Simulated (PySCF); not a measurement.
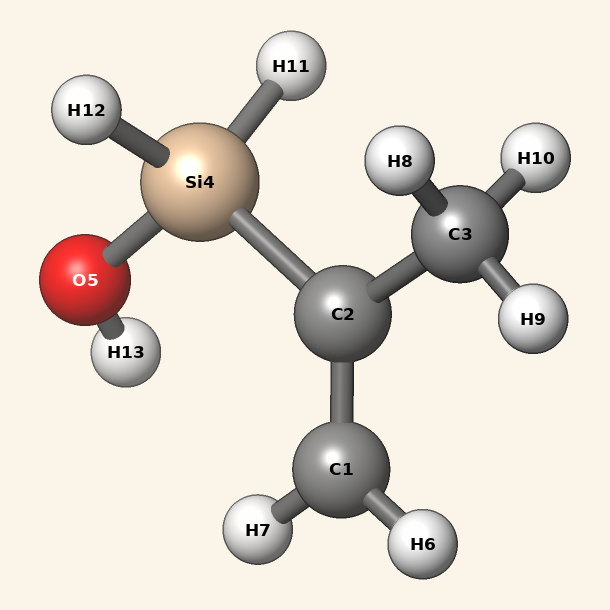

The geometry was computed by an optimisation with GFN2-xTB. No frequency run is at hand to confirm it as a minimum. Method: B3LYP/pcJ-1 indirect spin-spin coupling, non-relativistic, gas phase (PySCF 2.14.0). Isotopes: 13C, 1H, 17O, 29Si.

Give the spin–spin coupling constants of these pairs, with the number of bonds between them: C2/Si4, Si4/O5, Si4/H12, Si4/H11, C1/Si4, C3/Si4, Si4/H8, Si4/H9, Si4/H6, Si4/H7, Si4/H10.

```tsv
pair	bonds apart	J (Hz)
C2, Si4	1	−66.1
Si4, O5	1	−25.7
Si4, H12	1	−243.8
Si4, H11	1	−218.9
C1, Si4	2	−4.2
C3, Si4	2	−10.7
Si4, H8	3	−3.6
Si4, H9	3	−15.4
Si4, H6	3	−15.7
Si4, H7	3	−8.6
Si4, H10	3	−2.9
```

The geometry is semi-empirical. Around Si such bond lengths and angles can be off by a tenth of an ångström or more and by several degrees, and values that hang on the shape move with them.

The B3LYP/pcJ-1 indirect spin-spin coupling run behind this (13 atoms in its input) needed 81 s on one thread of Intel Xeon at 2.5 GHz, with a peak memory of 0.85 GiB. The host was shared, so the time is rough.
